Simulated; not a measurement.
Two G0W0 runs on SbAs (honeycomb monolayer).

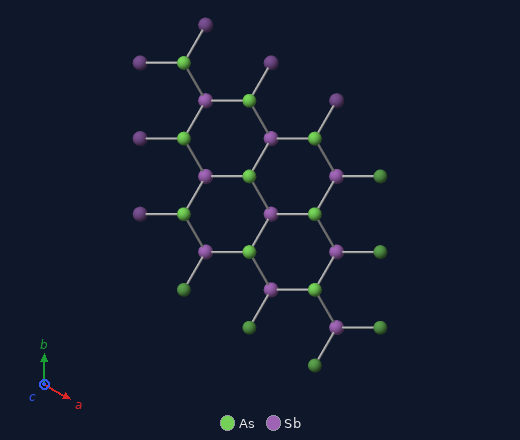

The structure (arsenic green, antimony purple). 3×3×1 cells are drawn. Some periodic images of atoms are drawn too.

The cell holds 2 atoms: 1 As and 1 Sb. Its edges and angles: a = 3.831 Å, b = 3.831 Å, c = 26.200 Å, α = 90.0°, β = 90.0°, γ = 120.0°. Vacuum lies along c.

```
As Sb
1.0
     3.83137    0.00000    0.00000
    -1.91568    3.31806    0.00000
     0.00000    0.00000   26.20000
As Sb
1 1
Direct
  0.33333 0.66667 0.52891
  0.66667 0.33333 0.47109
```

The structure was relaxed with PBE-D3(BJ). The runs that relaxed it are not among those shown. Spin-orbit coupling is left out unless a run names it.

The first (start PBE, 6×6×1 mesh, 396 empty bands, screening to 65 eV, PAW set soft_1 files; 4 threads of Arm Neoverse N1, shared host) gave, on its mesh: starting gap 1.43 eV, G0W0 gap 2.19 eV, mean of 1 + 4πα/V (set by the cell height) 3.06, 4.9 min.

The second gave: starting gap 1.43 eV, G0W0 gap 2.02 eV, mean of 1 + 4πα/V (set by the cell height) 3.15, 64 s.

Q: What was changed in the input? Choose among start, files, mesh, bands and cutoff, frequency model or another key.

Changed: empty bands from 396 to 163 and screening cutoff (eV) from 65.0 to 36. The starting gap stayed, which rules out the functional and points to the GW step. Other changes could give like numbers; this is the one that was made.

Limits: not at the basis limit; coarse mesh for a sheet; no spin-orbit coupling.

[Paths, hosts, dates, memory and timing lines, banners, echoed tables and standing remarks are left out of the program output.]

[Logs are printed without paths, hosts, clocks, repeated set-up lines and the standing remarks that a program may print on its own settings, such as how far it seeks lower states.]

[Runs of the session that timed out or met a known fault of the program may be left out.]

[Cells called generated may have been cut or substituted from an entry of the Crystallography Open Database or the Materials Project.]

[Hosts, paths, dates, database ids (printed as entryN), source tags and the programs' standing remarks are cut or masked in the printed files.]
